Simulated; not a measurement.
# The pair BF₃···O₂S: a pair, distance and angle

How does the energy of the pair BF₃···O₂S change over two coordinates at once? A grid of runs gives the map.

Computed with an electronic-structure code. Level: RKS PBE-D4/def2-SVPD.

## 1. Starting geometry

7 atoms, charge 0, spin multiplicity 1.

Atoms are counted from 1 here; the program's logs count them from 0.

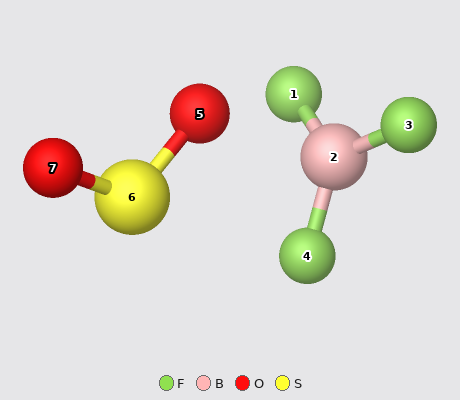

As it starts; fluorine green, boron pink, oxygen red, sulfur yellow; atoms are numbered from 1 in the order of the file.

Geometry (Å):

```xyz
7
charge 0, multiplicity 1
F     1.2084    0.6466   -1.6743
B     0.1488   -0.1344   -1.4952
F     0.2616   -1.4552   -1.5814
F    -1.0641    0.4170   -1.3796
O     0.4648   -0.1664    0.9727
S    -0.6257    0.3628    1.8465
O    -0.3938    0.3295    3.3114
```

This geometry comes from a loose relaxation at PBE in a small basis, which is not shown.

## 2. The minimum at this level

The input, input.yaml:

```yaml
crystal:
  periodic: [false, false, false]
  atoms:
    - { symbol: F, position_ang: [1.208415, 0.646551, -1.674348] }
    - { symbol: B, position_ang: [0.148787, -0.134393, -1.495225] }
    - { symbol: F, position_ang: [0.261596, -1.455247, -1.581404] }
    - { symbol: F, position_ang: [-1.064115, 0.417047, -1.379639] }
    - { symbol: O, position_ang: [0.464804, -0.166367, 0.972713] }
    - { symbol: S, position_ang: [-0.625663, 0.362791, 1.846526] }
    - { symbol: O, position_ang: [-0.393823, 0.329519, 3.311377] }
basis:
  gaussian: { orbitals: def2-SVPD }
hamiltonian:
  xc: pbe
  dispersion: d4
output:
  forces: true
relax:
  f_tol: 0.003
  max_steps: 120
```

Command:

```
$ dft run input.yaml --threads 1 --pin off --max-ram 2560MiB --backend cpu --events-out ev --progress --plain --runs-dir out
```

Log:

```text
Warning: RAYON_NUM_THREADS=1 ignored (pool sized by the plan → 1); use --threads N
The last accepted step is kept in <dir> (removed where the run ends without a failure and the disk answers)
Engine: dft, aarch64-unknown-linux-gnu
Functional definition: PBE
  parameter kappa = 0.804
  parameter beta = 0.06672455060314922
  exchange = pbe_x(kappa = kappa, mu = beta*pi^2/3)
  correlation = pbe_c(beta = beta)
1354 factors; their error is unknown
mean field evaluation 1: about -23716.3050 eV, gradient 9.1e1 eV
mean field evaluation 2: about -23636.4752 eV, gradient 2.2e2 eV
mean field evaluation 4: about -23726.2931 eV, gradient 4.8e1 eV
mean field evaluation 8: about -23730.7163 eV, gradient 1.2e-1 eV
mean field evaluation 16: about -23730.6673 eV, gradient 5.1e-4 eV
mean field -23730.66730271 eV, -872.0859381504 hartree, gradient 6.7e-5 eV, S^2 0.000000; 0 other end points of the search recorded, 0 dependent functions left out
the calculation of the forces begins
reference -23730.66736378 eV, -872.0859403948 hartree; 32, 32 occupied and 130, 130 virtual orbitals, 1354 factors
relax step   1: F+E_penalty+E_count = -23730.81459542 eV  Δ(F+E_penalty+E_count) = +0.000e0 eV  max|allowed force component| = 2.375e-2 eV/Å  Δτ_max = 0.0000 Å  (30 SCF iters, accepted)
these checks for a lower state are left out or cut short: starts, cluster_reference, orbital_swaps, neighbouring_geometries, increment
1354 factors; their error is unknown
mean field -23730.66730153 eV, -872.0859381070 hartree, gradient 1.0e-5 eV, S^2 0.000000; 0 other end points of the search recorded, 0 dependent functions left out
the calculation of the forces begins
reference -23730.66736260 eV, -872.0859403515 hartree; 32, 32 occupied and 130, 130 virtual orbitals, 1354 factors
relax step   2: F+E_penalty+E_count = -23730.81459102 eV  Δ(F+E_penalty+E_count) = +4.403e-6 eV  max|allowed force component| = 1.942e-2 eV/Å  Δτ_max = 0.0026 Å  (33 SCF iters, rejected (line search))
these checks for a lower state are left out or cut short: starts, cluster_reference, orbital_swaps, neighbouring_geometries, increment
1354 factors; their error is unknown
mean field evaluation 32: about -23730.6673 eV, gradient 2.5e-5 eV
mean field -23730.66730377 eV, -872.0859381896 hartree, gradient 2.5e-5 eV, S^2 0.000000; 0 other end points of the search recorded, 0 dependent functions left out
the calculation of the forces begins
reference -23730.66736484 eV, -872.0859404339 hartree; 32, 32 occupied and 130, 130 virtual orbitals, 1354 factors
relax step   3: F+E_penalty+E_count = -23730.81460625 eV  Δ(F+E_penalty+E_count) = -1.083e-5 eV  max|allowed force component| = 1.945e-2 eV/Å  Δτ_max = 0.0012 Å  (26 SCF iters, accepted)
these checks for a lower state are left out or cut short: starts, cluster_reference, orbital_swaps, neighbouring_geometries, increment
1354 factors; their error is unknown
mean field -23730.66728222 eV, -872.0859373976 hartree, gradient 1.8e-5 eV, S^2 0.000000; 0 other end points of the search recorded, 0 dependent functions left out
the calculation of the forces begins
reference -23730.66734329 eV, -872.0859396418 hartree; 32, 32 occupied and 130, 130 virtual orbitals, 1354 factors
relax step   4: F+E_penalty+E_count = -23730.81461577 eV  Δ(F+E_penalty+E_count) = -9.525e-6 eV  max|allowed force component| = 1.151e-2 eV/Å  Δτ_max = 0.0019 Å  (27 SCF iters, accepted)
these checks for a lower state are left out or cut short: starts, cluster_reference, orbital_swaps, neighbouring_geometries, increment
1354 factors; their error is unknown
mean field -23730.66724149 eV, -872.0859359009 hartree, gradient 2.1e-5 eV, S^2 0.000000; 0 other end points of the search recorded, 0 dependent functions left out
the calculation of the forces begins
reference -23730.66730256 eV, -872.0859381449 hartree; 32, 32 occupied and 130, 130 virtual orbitals, 1354 factors
relax step   5: F+E_penalty+E_count = -23730.81462176 eV  Δ(F+E_penalty+E_count) = -5.988e-6 eV  max|allowed force component| = 4.114e-3 eV/Å  Δτ_max = 0.0014 Å  (26 SCF iters, accepted)
these checks for a lower state are left out or cut short: starts, cluster_reference, orbital_swaps, neighbouring_geometries, increment
1354 factors; their error is unknown
mean field -23730.66720086 eV, -872.0859344078 hartree, gradient 3.3e-5 eV, S^2 0.000000; 0 other end points of the search recorded, 0 dependent functions left out
the calculation of the forces begins
reference -23730.66726192 eV, -872.0859366516 hartree; 32, 32 occupied and 130, 130 virtual orbitals, 1354 factors
relax step   6: F+E_penalty+E_count = -23730.81462426 eV  Δ(F+E_penalty+E_count) = -2.501e-6 eV  max|allowed force component| = 1.689e-3 eV/Å  Δτ_max = 0.0009 Å  (22 SCF iters, accepted)
1354 factors; their error is unknown
mean field evaluation 64: about -23730.6672 eV, gradient 2.0e-3 eV
mean field -23730.66720086 eV, -872.0859344078 hartree, gradient 3.3e-5 eV, S^2 0.000000; 1 other end points of the search recorded, 0 dependent functions left out
the calculation of the forces begins
reference -23730.66726192 eV, -872.0859366516 hartree; 32, 32 occupied and 130, 130 virtual orbitals, 1354 factors
Total energy: -23730.81468532 eV, -872.0913543615 hartree
Atom 0 at     1.207981     0.646629    -1.675003 Å, force    -0.000219     0.000084     0.000563 eV/Å
Atom 1 at     0.148898    -0.134569    -1.493167 Å, force     0.001590    -0.000956    -0.000467 eV/Å
Atom 2 at     0.261816    -1.455396    -1.580519 Å, force    -0.000180     0.000288     0.000508 eV/Å
Atom 3 at    -1.064027     0.416667    -1.376076 Å, force    -0.001358     0.000736     0.000009 eV/Å
Atom 4 at     0.465296    -0.166519     0.971903 Å, force    -0.000299     0.000174     0.000026 eV/Å
Atom 5 at    -0.625044     0.366501     1.843997 Å, force     0.000003    -0.000338    -0.001689 eV/Å
Atom 6 at    -0.394919     0.326589     3.308867 Å, force     0.000462     0.000013     0.001051 eV/Å
Dipole moment:    -0.311048     0.144385     0.069412 e Å
```

It took 42 s on 1 thread of Arm Neoverse V1, shared host; peak memory 0.21 GiB.

Step by step:

| step | energy from step 1 (eV) | largest force component (eV/Å) |
| --- | --- | --- |
| 1 | 0.0000 | 0.0238 |
| 2 | 0.0000 | 0.0194 |
| 3 | 0.0000 | 0.0194 |
| 4 | 0.0000 | 0.0115 |
| 5 | 0.0000 | 0.0041 |
| 6 | 0.0000 | 0.0017 |

Distances of close pairs at the start and the end, largest changes first:

| bond | before (Å) | after (Å) | change (Å) |
| --- | --- | --- | --- |
| O5–S6 | 1.494 | 1.494 | +0.000 |
| S6–O7 | 1.483 | 1.483 | -0.000 |
| F1–B2 | 1.328 | 1.329 | +0.000 |
| B2–F4 | 1.337 | 1.337 | +0.000 |
| B2–F3 | 1.328 | 1.329 | +0.000 |

## 3. The part BF3 alone, at the geometry typed

The input, input.yaml:

```yaml
crystal:
  periodic: [false, false, false]
  atoms:
    - { symbol: F, position_ang: [1.207981, 0.646629, -1.675003] }
    - { symbol: B, position_ang: [0.148898, -0.134569, -1.493167] }
    - { symbol: F, position_ang: [0.261816, -1.455396, -1.580519] }
    - { symbol: F, position_ang: [-1.064027, 0.416667, -1.376076] }
basis:
  gaussian: { orbitals: def2-SVPD }
hamiltonian:
  xc: pbe
  dispersion: d4
output:
  forces: true
```

Command:

```
$ dft run input.yaml --threads 1 --pin off --max-ram 2560MiB --backend cpu --events-out ev --progress --plain --runs-dir out
```

Log:

```text
Warning: RAYON_NUM_THREADS=1 ignored (pool sized by the plan → 1); use --threads N
[... 6 set-up lines as earlier in the session ...]
714 factors; their error is unknown
mean field evaluation 1: about -8813.6944 eV, gradient 4.7e1 eV
mean field evaluation 2: about -8806.0695 eV, gradient 8.6e1 eV
mean field evaluation 4: about -8816.8048 eV, gradient 7.5e-1 eV
mean field evaluation 8: about -8816.7790 eV, gradient 9.5e-3 eV
mean field -8816.77896815 eV, -324.0106508522 hartree, gradient 6.4e-6 eV, S^2 0.000000; 0 other end points of the search recorded, 0 dependent functions left out
the calculation of the forces begins
reference -8816.77900981 eV, -324.0106523831 hartree; 16, 16 occupied and 73, 73 virtual orbitals, 714 factors
Total energy: -8816.81940818 eV, -324.0121369958 hartree
Atom 0 at     1.207981     0.646629    -1.675003 Å, force     0.000169    -0.086880     0.250521 eV/Å
Atom 1 at     0.148898    -0.134569    -1.493167 Å, force    -0.431458     0.162938    -0.705859 eV/Å
Atom 2 at     0.261816    -1.455396    -1.580519 Å, force     0.073416     0.075572     0.243188 eV/Å
Atom 3 at    -1.064027     0.416667    -1.376076 Å, force     0.357873    -0.151630     0.212151 eV/Å
Dipole moment:     0.018283    -0.006281     0.043671 e Å
```

Wall time 1.4 s (1 thread of Arm Neoverse V1, shared host); peak memory 0.097 GiB.

## 4. The part SO₂ alone, at the geometry typed

The input, input.yaml:

```yaml
crystal:
  periodic: [false, false, false]
  atoms:
    - { symbol: O, position_ang: [0.465296, -0.166519, 0.971903] }
    - { symbol: S, position_ang: [-0.625044, 0.366501, 1.843997] }
    - { symbol: O, position_ang: [-0.394919, 0.326589, 3.308867] }
basis:
  gaussian: { orbitals: def2-SVPD }
hamiltonian:
  xc: pbe
  dispersion: d4
output:
  forces: true
```

Command:

```
$ dft run input.yaml --threads 1 --pin off --max-ram 2560MiB --backend cpu --events-out ev --progress --plain --runs-dir out
```

Log:

```text
Warning: RAYON_NUM_THREADS=1 ignored (pool sized by the plan → 1); use --threads N
[... 6 set-up lines as earlier in the session ...]
640 factors; their error is unknown
mean field evaluation 1: about -14901.9307 eV, gradient 8.0e1 eV
mean field evaluation 2: about -14823.7388 eV, gradient 2.1e2 eV
mean field evaluation 4: about -14911.1172 eV, gradient 3.6e1 eV
mean field evaluation 8: about -14913.7302 eV, gradient 4.6e-2 eV
mean field evaluation 16: about -14913.7103 eV, gradient 6.5e-5 eV
mean field -14913.71032327 eV, -548.0687455042 hartree, gradient 6.5e-5 eV, S^2 0.000000; 0 other end points of the search recorded, 0 dependent functions left out
the calculation of the forces begins
reference -14913.71036774 eV, -548.0687471386 hartree; 16, 16 occupied and 57, 57 virtual orbitals, 640 factors
Total energy: -14913.75381917 eV, -548.0703439491 hartree
Atom 0 at     0.465296    -0.166519     0.971903 Å, force    -0.316802     0.148317     0.104499 eV/Å
Atom 1 at    -0.625044     0.366501     1.843997 Å, force     0.389479    -0.191975    -0.347309 eV/Å
Atom 2 at    -0.394919     0.326589     3.308867 Å, force    -0.072677     0.043658     0.242810 eV/Å
Dipole moment:    -0.314713     0.136914    -0.133018 e Å
```

Run time: 1.1 s. Hardware: 1 thread of Arm Neoverse V1, shared host; peak memory 0.089 GiB.

## 5. Setting up the map

- distance B2···O5: 9 values from 2.088 to 4.088 Å
- turn of O5, S6, O7 about B2: 9 values from −60 to 60 °

Nothing else is relaxed (both partners rigid). Energies count from the two partners far apart, frozen as in the relaxed pair, each in its own basis (no counterpoise correction). Points are written as (first, second).

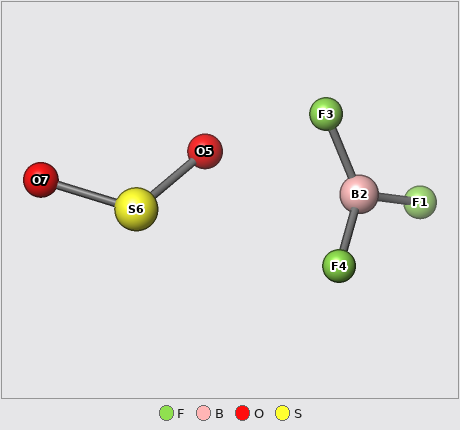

The geometry at (2.375 Å, −45°).

Below, 3 of the grid's runs; all are launched alike.

## 6. Grid point (2.594 Å, 0°)

The input, input.yaml:

```yaml
crystal:
  periodic: [false, false, false]
  atoms:
    - { symbol: F, position_ang: [1.207981, 0.646629, -1.675003] }
    - { symbol: B, position_ang: [0.148898, -0.134569, -1.493167] }
    - { symbol: F, position_ang: [0.261816, -1.455396, -1.580519] }
    - { symbol: F, position_ang: [-1.064027, 0.416667, -1.376076] }
    - { symbol: O, position_ang: [0.479108, -0.167914, 1.079513] }
    - { symbol: S, position_ang: [-0.611231, 0.365106, 1.951608] }
    - { symbol: O, position_ang: [-0.381107, 0.325194, 3.416477] }
basis:
  gaussian: { orbitals: def2-SVPD }
hamiltonian:
  xc: pbe
  dispersion: d4
output:
  forces: true
```

Command:

```
$ dft run input.yaml --threads 1 --pin off --max-ram 2560MiB --backend cpu --events-out ev --progress --plain --runs-dir out
```

Log:

```text
Warning: RAYON_NUM_THREADS=1 ignored (pool sized by the plan → 1); use --threads N
[... 6 set-up lines as earlier in the session ...]
1354 factors; their error is unknown
mean field evaluation 1: about -23716.2360 eV, gradient 9.2e1 eV
mean field evaluation 2: about -23635.4596 eV, gradient 2.2e2 eV
mean field evaluation 4: about -23726.7465 eV, gradient 4.6e1 eV
mean field evaluation 8: about -23730.7161 eV, gradient 1.1e-1 eV
mean field evaluation 16: about -23730.6669 eV, gradient 5.8e-4 eV
mean field -23730.66694609 eV, -872.0859250450 hartree, gradient 4.9e-5 eV, S^2 0.000000; 0 other end points of the search recorded, 0 dependent functions left out
the calculation of the forces begins
reference -23730.66700752 eV, -872.0859273027 hartree; 32, 32 occupied and 130, 130 virtual orbitals, 1354 factors
Total energy: -23730.81045763 eV, -872.0911989967 hartree
Atom 0 at     1.207981     0.646629    -1.675003 Å, force    -0.017211    -0.023331     0.064468 eV/Å
Atom 1 at     0.148898    -0.134569    -1.493167 Å, force    -0.047437     0.015505    -0.126721 eV/Å
Atom 2 at     0.261816    -1.455396    -1.580519 Å, force     0.008206     0.033137     0.061851 eV/Å
Atom 3 at    -1.064027     0.416667    -1.376076 Å, force     0.069832    -0.028143     0.070795 eV/Å
Atom 4 at     0.479108    -0.167914     1.079513 Å, force    -0.058543     0.024459    -0.046034 eV/Å
Atom 5 at    -0.611231     0.365106     1.951608 Å, force     0.056543    -0.028125    -0.051009 eV/Å
Atom 6 at    -0.381107     0.325194     3.416477 Å, force    -0.011389     0.006497     0.026651 eV/Å
Dipole moment:    -0.308090     0.142139     0.049237 e Å
```

It took 6.2 s on 1 thread of Arm Neoverse V1, shared host; peak memory 0.2 GiB.

That is −5.5 kcal/mol from the zero.

## 7. Point (2.375 Å, −45°)

input.yaml, as its differences from that of step 6:

```diff
@@ -7,5 +7,5 @@
     - { symbol: F, position_ang: [-1.064027, 0.416667, -1.376076] }
-    - { symbol: O, position_ang: [0.479108, -0.167914, 1.079513] }
-    - { symbol: S, position_ang: [-0.611231, 0.365106, 1.951608] }
-    - { symbol: O, position_ang: [-0.381107, 0.325194, 3.416477] }
+    - { symbol: O, position_ang: [-0.325191, -1.686667, 0.240862] }
+    - { symbol: S, position_ang: [-1.650781, -1.61546, 0.927331] }
+    - { symbol: O, position_ang: [-1.905296, -2.604735, 2.002946] }
 basis:
```

Command:

```
$ dft run input.yaml --threads 1 --pin off --max-ram 2560MiB --backend cpu --events-out ev --progress --plain --runs-dir out
```

Log:

```text
Warning: RAYON_NUM_THREADS=1 ignored (pool sized by the plan → 1); use --threads N
[... 6 set-up lines as earlier in the session ...]
1354 factors; their error is unknown
mean field evaluation 1: about -23714.6199 eV, gradient 9.3e1 eV
mean field evaluation 2: about -23626.3058 eV, gradient 2.3e2 eV
mean field evaluation 4: about -23725.0930 eV, gradient 4.8e1 eV
mean field evaluation 8: about -23729.4952 eV, gradient 1.5e-1 eV
mean field evaluation 16: about -23729.4468 eV, gradient 5.4e-4 eV
mean field -23729.44675149 eV, -872.0410837204 hartree, gradient 2.4e-5 eV, S^2 0.000000; 0 other end points of the search recorded, 0 dependent functions left out
the calculation of the forces begins
reference -23729.44681002 eV, -872.0410858714 hartree; 32, 32 occupied and 130, 130 virtual orbitals, 1354 factors
Total energy: -23729.59975933 eV, -872.0467066551 hartree
Atom 0 at     1.207981     0.646629    -1.675003 Å, force    -0.024125    -0.022932     0.273467 eV/Å
Atom 1 at     0.148898    -0.134569    -1.493167 Å, force    -0.132176    -0.218816    -0.718522 eV/Å
Atom 2 at     0.261816    -1.455396    -1.580519 Å, force     1.340954     0.645795    -3.896227 eV/Å
Atom 3 at    -1.064027     0.416667    -1.376076 Å, force     0.142493     0.056875     0.096368 eV/Å
Atom 4 at    -0.325191    -1.686667     0.240862 Å, force    -1.167387    -0.191203     3.870945 eV/Å
Atom 5 at    -1.650781    -1.615460     0.927331 Å, force     0.124961    -0.022281     0.225128 eV/Å
Atom 6 at    -1.905296    -2.604735     2.002946 Å, force    -0.284720    -0.247439     0.148839 eV/Å
Dipole moment:    -0.224101     0.193161    -0.050772 e Å
```

Wall time 6.2 s (1 thread of Arm Neoverse V1, shared host); peak memory 0.2 GiB.

That is 22.4 kcal/mol from the zero.

## 8. The run at (2.846 Å, −30°)

input.yaml, as its differences from that of step 7:

```diff
@@ -7,5 +7,5 @@
     - { symbol: F, position_ang: [-1.064027, 0.416667, -1.376076] }
-    - { symbol: O, position_ang: [-0.325191, -1.686667, 0.240862] }
-    - { symbol: S, position_ang: [-1.650781, -1.61546, 0.927331] }
-    - { symbol: O, position_ang: [-1.905296, -2.604735, 2.002946] }
+    - { symbol: O, position_ang: [-0.120208, -1.46311, 1.009287] }
+    - { symbol: S, position_ang: [-1.37009, -1.257076, 1.802284] }
+    - { symbol: O, position_ang: [-1.46891, -1.969805, 3.099452] }
 basis:
```

Command:

```
$ dft run input.yaml --threads 1 --pin off --max-ram 2560MiB --backend cpu --events-out ev --progress --plain --runs-dir out
```

Log:

```text
Warning: RAYON_NUM_THREADS=1 ignored (pool sized by the plan → 1); use --threads N
[... 6 set-up lines as earlier in the session ...]
1354 factors; their error is unknown
mean field evaluation 1: about -23715.8798 eV, gradient 9.2e1 eV
mean field evaluation 2: about -23632.2974 eV, gradient 2.2e2 eV
mean field evaluation 4: about -23729.4905 eV, gradient 2.5e1 eV
mean field evaluation 8: about -23730.5866 eV, gradient 1.3e-1 eV
mean field evaluation 16: about -23730.5400 eV, gradient 5.2e-4 eV
mean field -23730.53995754 eV, -872.0812583021 hartree, gradient 6.4e-5 eV, S^2 0.000000; 0 other end points of the search recorded, 0 dependent functions left out
the calculation of the forces begins
reference -23730.54001883 eV, -872.0812605544 hartree; 32, 32 occupied and 130, 130 virtual orbitals, 1354 factors
Total energy: -23730.67553139 eV, -872.0862405490 hartree
Atom 0 at     1.207981     0.646629    -1.675003 Å, force    -0.019550    -0.040116     0.241482 eV/Å
Atom 1 at     0.148898    -0.134569    -1.493167 Å, force    -0.236000    -0.183995    -0.489742 eV/Å
Atom 2 at     0.261816    -1.455396    -1.580519 Å, force     0.081733     0.167386    -0.172289 eV/Å
Atom 3 at    -1.064027     0.416667    -1.376076 Å, force     0.202725    -0.056006     0.195305 eV/Å
Atom 4 at    -0.120208    -1.463110     1.009287 Å, force    -0.200919     0.199913     0.255483 eV/Å
Atom 5 at    -1.370090    -1.257076     1.802284 Å, force     0.263652    -0.039571    -0.143978 eV/Å
Atom 6 at    -1.468910    -1.969805     3.099452 Å, force    -0.091641    -0.047611     0.113740 eV/Å
Dipole moment:    -0.275467     0.169320    -0.011380 e Å
```

It took 6 s on 1 thread of Arm Neoverse V1, shared host; peak memory 0.2 GiB.

Energy on the map's scale: −2.4 kcal/mol.

[end of part 1 of 2]
